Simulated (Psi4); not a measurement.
**Property calculation, with input and output: SiH2**

SiH2, computed with MOHLYP/def2-TZVP, RKS, DKH3 (Psi4 1.11).

The geometry comes from this level: PBE0-D4/def2-TZVP.

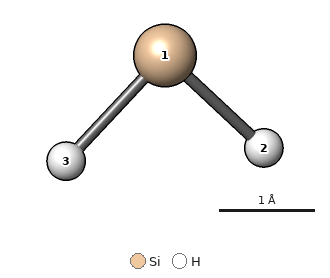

Figure 1. The input geometry (ball-and-stick view, seen at a tilt; atoms are numbered from 1 in the order of the input).

### Input (run.py)
```python
import psi4

psi4.set_memory('1600 MB')
psi4.set_num_threads(1)
psi4.set_output_file('h2si.out', False)

geom = psi4.geometry("""
0 1
Si    -0.491200     0.468600    -0.213600
H      0.840300     0.578600     0.522500
H     -0.349100    -1.047200    -0.308900
""")

psi4.set_options({
    'basis': 'def2-TZVP',
    'scf_type': 'dfdirj+link',
    'relativistic': 'dkh',
    'dkh_order': 3,
})

energy_value, wavefunction = psi4.energy("mohlyp", molecule=geom, return_wfn=True)
psi4.oeprop(wavefunction, "NO_OCCUPATIONS", "WIBERG_LOWDIN_INDICES", "DIPOLE", title="MOHLYP")
print('E =', round(energy_value, 9))
```

Launch command:
```bash
python run.py
```

### The program's output
```
Psi4 1.11 release

Relativistic analytic gradients are not implemented yet, re-routing to finite differences.

   => Loading Basis Set <=

    Name: DEF2-TZVP
    Role: ORBITAL
    Keyword: BASIS

         ---------------------------------------------------------
                                   SCF
                              RKS Reference
                        1 Threads,   1525 MiB Core
         ---------------------------------------------------------

  ==> Geometry <==

    Molecular point group: cs
    Full point group: Cs

    Geometry (in Angstrom), charge = 0, multiplicity = 1:

       Center              X                  Y                   Z               Mass
    ------------   -----------------  -----------------  -----------------  -----------------
         SI          -0.053788723294     0.047473989026     0.000000000000    27.976926534650
         H            1.467596978103     0.158022655166     0.000000000000     1.007825032230
         H            0.025562163477    -1.475886630383     0.000000000000     1.007825032230

  Running in cs symmetry.

  Rotational constants: A =      7.86762  B =      7.04414  C =      3.71657 [cm^-1]
  Rotational constants: A = 235865.19038  B = 211177.93898  C = 111419.95372 [MHz]
  Nuclear repulsion =    9.956246036569164

  Charge       = 0
  Multiplicity = 1
  Electrons    = 16
  Nalpha       = 8
  Nbeta        = 8

  ==> Algorithm <==

  SCF Algorithm Type is DFDIRJ+LINK.
  DIIS enabled.
  MOM disabled.
  Fractional occupation disabled.
  Guess Type is SAD.
  Energy threshold   = 1.00e-06
  Density threshold  = 1.00e-06
  Integral threshold = 1.00e-12

  ==> Primary Basis <==

  Basis Set: DEF2-TZVP
    Blend: DEF2-TZVP
    Number of shells: 21
    Number of basis functions: 49
    Number of Cartesian functions: 54
    Spherical Harmonics?: true
    Max angular momentum: 3

  ==> DFT Potential <==

   => LibXC <=

    Version 7.1.2

   => Composite Functional: MOHLYP <=

    MOHLYP GGA Exchange-Correlation Functional

    Deriv               =              1
    GGA                 =           TRUE
    Meta                =          FALSE

    Exchange Hybrid     =          FALSE
    MP2 Hybrid          =          FALSE

   => Exchange Functionals <=

    1.0000   Handy & Cohen OPTX 01

   => Correlation Functionals <=

    0.5000   Vosko, Wilk & Nusair (VWN5)
    0.5000   Lee, Yang & Parr

   => LibXC Density Thresholds  <==

    XC_GGA_XC_MOHLYP:  1.00E-15

   => Molecular Quadrature <=

    Radial Scheme          =       TREUTLER
    Pruning Scheme         =           NONE
    Nuclear Scheme         =       TREUTLER

    Blocking Scheme        =         OCTREE
    BS radius alpha        =              1
    Pruning alpha          =              1
    Radial Points          =             75
    Spherical Points       =            302
    Total Points           =          65549
    Total Blocks           =            551
    Max Points             =            254
    Max Functions          =             49
    Weights Tolerance      =       1.00E-15

   => Loading Basis Set <=

    Name: (DEF2-TZVP AUX)
    Role: JKFIT
    Keyword: DF_BASIS_SCF

   => Loading Basis Set <=

    Name: (DEF2-TZVP AUX)
    Role: DECON
    Keyword: BASIS_RELATIVISTIC

  ==> Integral Setup <==

  INFO: A K algorithm (LinK) was specified in SCF_TYPE, but the current method does not use a K matrix!
  Thus, the specified K algorithm will be unused.

  ==> CompositeJK: Mix-and-Match J+K Algorithm Combos <==

    J tasked:                  Yes
    J algorithm:           DF-DirJ
    K tasked:                   No
    wK tasked:                  No
    Integrals threads:           1
    Memory [MiB]:             1056
    Incremental Fock:           No
    Screening Type:           CSAM

  ==> DF-DirJ: Integral-Direct Density-Fitted J <==

    J Screening Cutoff:      1E-12

  Cached 100.0% of DFT collocation blocks in 0.086 [GiB].

    Computing 3-order Douglas-Kroll-Hess integrals.
    Adding Douglas-Kroll-Hess corrections to the potential integrals.
  Minimum eigenvalue in the overlap matrix is 1.2824573378E-02.
  Reciprocal condition number of the overlap matrix is 2.9233766883E-03.
    Using symmetric orthogonalization.

  ==> Pre-Iterations <==

  SCF Guess: Superposition of Atomic Densities via on-the-fly atomic UHF (no occupation information).

   -------------------------
    Irrep   Nso     Nmo
   -------------------------
     A'        35      35
     A"        14      14
   -------------------------
    Total      49      49
   -------------------------

  ==> Iterations <==

                        Total Energy        Delta E     RMS |[F,P]|

   @RKS iter SAD:  -290.02570871772434   -2.90026e+02   0.00000e+00
   @RKS iter   1:  -290.31666513603619   -2.90956e-01   8.43186e-03 ADIIS/DIIS
   @RKS iter   2:  -290.34063935116944   -2.39742e-02   5.70549e-03 ADIIS/DIIS
   @RKS iter   3:  -290.36164256178432   -2.10032e-02   3.27933e-04 ADIIS/DIIS
   @RKS iter   4:  -290.36174194351520   -9.93817e-05   6.60606e-05 DIIS
   @RKS iter   5:  -290.36174573363951   -3.79012e-06   2.85718e-05 DIIS
   @RKS iter   6:  -290.36174673730324   -1.00366e-06   1.67599e-06 DIIS
   @RKS iter   7:  -290.36174674172588   -4.42265e-09   4.35706e-07 DIIS
  Energy and wave function converged.

  ==> Post-Iterations <==

   Electrons on quadrature grid:
      Ntotal   =   15.9999967070 ; deviation = -3.293e-06

    Orbital Energies [Eh]
    ---------------------

    Doubly Occupied:

       1Ap   -65.405350     2Ap    -5.082878     1App   -3.474707
       3Ap    -3.462969     4Ap    -3.459800     5Ap    -0.449842
       6Ap    -0.282326     7Ap    -0.206084

    Virtual:

       2App   -0.137293     8Ap     0.007467     9Ap     0.044817
      10Ap     0.138649    11Ap     0.149066     3App    0.166961
      12Ap     0.174053     4App    0.178723     5App    0.182341
      13Ap     0.185602    14Ap     0.275109    15Ap     0.366053
      16Ap     0.410389    17Ap     0.479243     6App    0.883532
       7App    0.907790    18Ap     0.909445     8App    0.911786
      19Ap     0.913237     9App    0.922426    20Ap     0.932053
      21Ap     0.947952    10App    0.957763    22Ap     0.961498
      23Ap     1.091716    24Ap     1.107326    11App    1.187648
      25Ap     1.260565    26Ap     1.331216    27Ap     1.667528
      12App    1.785752    13App    1.830807    28Ap     1.939708
      29Ap     2.139026    30Ap     2.256137    31Ap     2.560159
      32Ap     2.610038    14App    5.859285    33Ap     5.949098
      34Ap     5.952777    35Ap     9.587030

    Final Occupation by Irrep:
             Ap   App
    DOCC [     7,    1 ]
    NA   [     7,    1 ]
    NB   [     7,    1 ]

  @RKS Final Energy:  -290.36174674172588

   => Energetics <=

    Nuclear Repulsion Energy =              9.9562460365691638
    One-Electron Energy =                -422.2883999915586628
    Two-Electron Energy =                 142.7463008248253686
    DFT Exchange-Correlation Energy =     -20.7758936115617523
    Empirical Dispersion Energy =           0.0000000000000000
    VV10 Nonlocal Energy =                  0.0000000000000000
    Total Energy =                       -290.3617467417258808

Computation Completed

Properties will be evaluated at   0.000000,   0.000000,   0.000000 [a0]

Properties computed using the SCF density matrix

 Multipole Moments:

 ------------------------------------------------------------------------------------
     Multipole            Electronic (a.u.)      Nuclear  (a.u.)        Total (a.u.)
 ------------------------------------------------------------------------------------

 L = 1.  Multiply by 2.5417464519 to convert [e a0] to [Debye]
 Dipole X            :         -1.3431810            1.3986185            0.0554374
 Dipole Y            :          1.1855200           -1.2344223           -0.0489022
 Dipole Z            :          0.0000000            0.0000000            0.0000000
 Magnitude           :                                                    0.0739239

 ------------------------------------------------------------------------------------

	total time  =          1 seconds =       0.02 minutes

Properties will be evaluated at   0.000000,   0.000000,   0.000000 [a0]

Properties computed using the MOHLYP density matrix

 Multipole Moments:

 ------------------------------------------------------------------------------------
     Multipole            Electronic (a.u.)      Nuclear  (a.u.)        Total (a.u.)
 ------------------------------------------------------------------------------------

 L = 1.  Multiply by 2.5417464519 to convert [e a0] to [Debye]
 Dipole X            :         -1.3431810            1.3986185            0.0554374
 Dipole Y            :          1.1855200           -1.2344223           -0.0489022
 Dipole Z            :          0.0000000            0.0000000            0.0000000
 Magnitude           :                                                    0.0739239

 ------------------------------------------------------------------------------------

  Wiberg Bond Indices using Orthogonal Lowdin Orbitals:

  Irrep: 1 Size: 3 x 3

                 1                   2                   3

    1     0.00000000000000     1.05086463750238     1.05086024152531
    2     1.05086463750238     0.00000000000000     0.02168926088795
    3     1.05086024152531     0.02168926088795     0.00000000000000

  Atomic Valences:

 #  #
 Irrep: 1
      1:    2.101724879027690
      2:    1.072553898390329
      3:    1.072549502413252

  Natural Orbital Occupations:

  Total Occupations:
  HONO-2 :    1App    2.000
  HONO-1 :    6 Ap    2.000
  HONO-0 :    7 Ap    2.000
  LUNO+0 :    8 Ap    0.000
  LUNO+1 :    9 Ap    0.000
  LUNO+2 :   10 Ap    0.000
  LUNO+3 :   11 Ap    0.000
```

### Standard output
```
E = -290.361746742
```

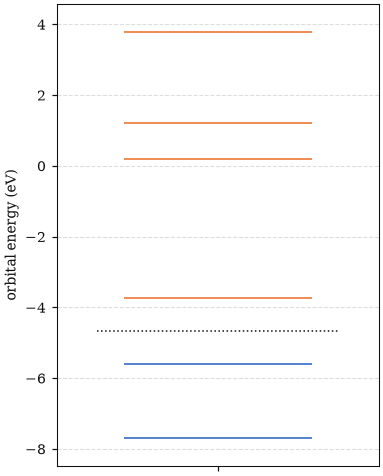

Figure 2. Orbital energies near the frontier; the dotted line parts filled from empty levels, and levels within 0.02 eV of each other stand side by side. Highest filled −5.61 eV, lowest empty −3.74 eV, 1.87 eV apart.

### Summary

- outcome: converged
- total energy: −290.361747 hartree
- basis functions: 49
- HOMO: −5.61 eV
- LUMO: −3.74 eV
- dipole moment: 0.19 D
- hardware: 1 thread of AMD EPYC (Zen 4), 64 GiB of memory available, shared host
- wall time: 2.5 s
- peak memory: 0.31 GiB

### Remarks

Settings chosen away from the usual ones: scf_type set to dfdirj+link (from pk).
